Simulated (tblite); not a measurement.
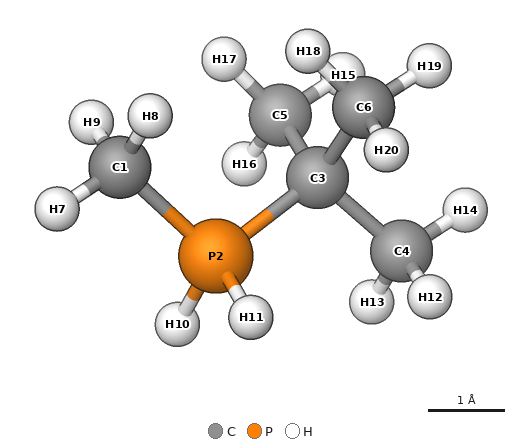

Starting structure of C₅H₁₄P (charge +1). The picture is a ball-and-stick view, seen at a tilt.

Theory: GFN2-xTB geometry optimisation, gas phase in tblite 0.8.0.

```xyz
20

C     2.3145    0.5022   -0.0036
P     0.9925   -0.1923   -1.0250
C    -0.5217   -0.1121    0.0211
C    -1.6818   -0.6941   -0.8227
C    -0.3731   -0.9351    1.3072
C    -0.8765    1.3441    0.3634
H     3.2453    0.4843   -0.5668
H     2.0968    1.5494    0.2583
H     2.4495   -0.0729    0.9169
H     1.2746   -1.5244   -1.4009
H     0.8330    0.4949   -2.2349
H    -1.8180   -0.1436   -1.7439
H    -1.4688   -1.7379   -1.0802
H    -2.6242   -0.6850   -0.2677
H    -1.3093   -0.9616    1.8729
H    -0.0757   -1.9593    1.0767
H     0.4003   -0.5073    1.9541
H    -0.1062    1.7837    1.0082
H    -1.8299    1.4199    0.8985
H    -0.9266    1.9577   -0.5347
```

> Where does the relaxation end?

Over 46 geometry steps the energy falls by 0.184 eV. The largest moves after the best rigid fit, 0.20 Å, are those of H8 and H9. By element the largest moves are H 0.20 Å, C 0.14 Å, P 0.14 Å. Some distances before and after: P2–H10 1.413 → 1.377 Å, P2–H11 1.401 → 1.377 Å, C3–C4 1.548 → 1.530 Å, C1–H8 1.101 → 1.091 Å. Among the angles between lasting bonds that change: C1–P2–C3 105.3° → 116.7°, C1–P2–H11 112.5° → 108.3°, P2–C3–C5 111.9° → 108.1°.

Final geometry:

```xyz
20

C     2.4354    0.5044   -0.0707
P     0.9762   -0.1533   -0.8953
C    -0.6060   -0.1083    0.0576
C    -1.6712   -0.7170   -0.8559
C    -0.4203   -0.9415    1.3243
C    -0.9219    1.3504    0.3830
H     3.2973    0.4225   -0.7347
H     2.2798    1.5545    0.1812
H     2.6343   -0.0604    0.8414
H     1.2394   -1.4513   -1.2725
H     0.8074    0.5235   -2.0824
H    -1.7830   -0.1414   -1.7740
H    -1.4323   -1.7480   -1.1141
H    -2.6318   -0.7173   -0.3456
H    -1.3610   -0.9872    1.8681
H    -0.1243   -1.9628    1.0864
H     0.3221   -0.5027    1.9886
H    -0.1792    1.7838    1.0504
H    -1.8858    1.4080    0.8832
H    -0.9807    1.9545   -0.5219
```

After the run, drawn alike:

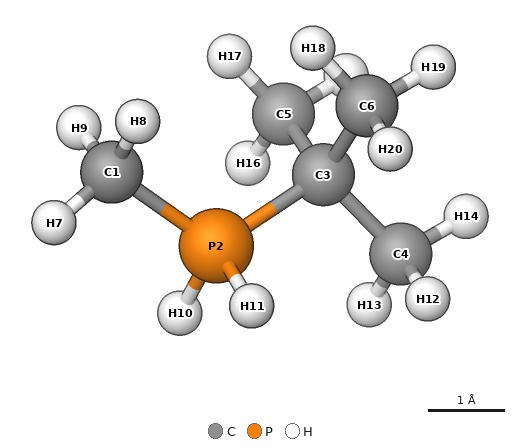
